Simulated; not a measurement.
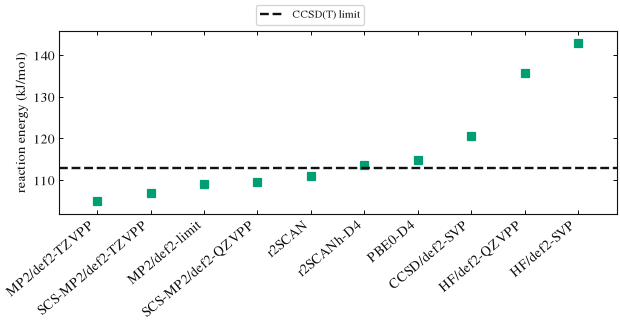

Electronic reaction energy of C₂H₈BNO (CCB(N)O) + CH₄S₂Zn (C[S][Zn][SH]) → C₂H₇BOS (CCB(O)S) + CH₅NSZn (C[S][Zn][NH2]) (SMILES in brackets) at several levels (functionals in def2-TZVPP unless a basis is named), isolated molecules at PBE0-D4 triple-zeta geometries, minima by their frequencies, no zero-point or thermal terms. The line is frozen-core CCSD(T) at the basis limit (MP2 extrapolated from triple and quadruple zeta, plus CCSD(T) less MP2 in a smaller set). Choice of cores on heavy atoms: Zn/Cu 3s3p. No dispersion term is added to r2SCAN. The distance of MP2/def2-TZVPP, SCS-MP2/def2-TZVPP, SCS-MP2/def2-QZVPP, CCSD/def2-SVP and HF/def2-SVP to the limit includes basis error. The limit lies 4.3 kJ/mol from CCSD(T)/def2-TZVPP, so the line itself is uncertain by a part of that.

What range do the values span, the line included?

From 104.9 kJ/mol (MP2/def2-TZVPP) to 142.8 kJ/mol (HF/def2-SVP).

Give the values.

| level | kJ/mol | less CCSD(T) limit |
| --- | --- | --- |
| MP2/def2-TZVPP | 104.9 | −8.0 |
| SCS-MP2/def2-TZVPP | 107.0 | −5.9 |
| MP2/def2-limit | 109.1 | −3.7 |
| SCS-MP2/def2-QZVPP | 109.4 | −3.4 |
| r2SCAN | 110.9 | −2.0 |
| r2SCANh-D4 | 113.5 | 0.6 |
| PBE0-D4 | 114.7 | 1.8 |
| CCSD/def2-SVP | 120.6 | 7.7 |
| HF/def2-QZVPP | 135.7 | 22.8 |
| HF/def2-SVP | 142.8 | 29.9 |
| CCSD(T) limit | 112.9 | 0.0 |

Note: no scalar relativity up to krypton; one conformer of each flexible molecule.
